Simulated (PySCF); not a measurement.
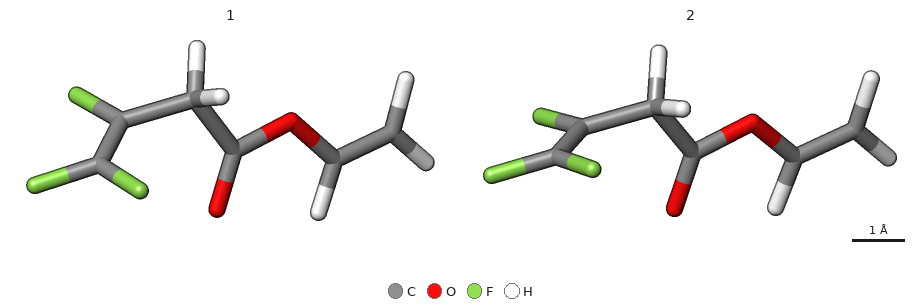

Two geometries of C6H5F3O2, drawn at one scale. One is the start of a relaxation, the other its converged end. A stick model, seen at a tilt.

Computed with PBE0-D3(BJ)/def2-SVP geometry optimisation, gas phase in PySCF 2.14.0, density-fitted response routines. 

### Which of the two is the end point?

Structure 2 is the relaxed one. The start comes from GFN2-xTB. The energy falls by 0.080 eV in 17 geometry steps. The largest force component goes from 0.9 to 0.021 eV/Å. The atom that moves furthest after the best rigid fit is an F atom (0.53 Å). By element the largest moves are F 0.53 Å, O 0.28 Å, H 0.26 Å, C 0.23 Å. Near-neighbour distances that change, for instance: C–C 1.531 → 1.513 Å, C–H 1.073 → 1.090 Å, C–F 1.321 → 1.305 Å, C–O 1.337 → 1.349 Å. Bond angles that change, for instance: H–C–H 109.1° → 106.5°. Among other motions, groups turn about C–C by about 25°. The run took about 5 core-minutes on a shared host.
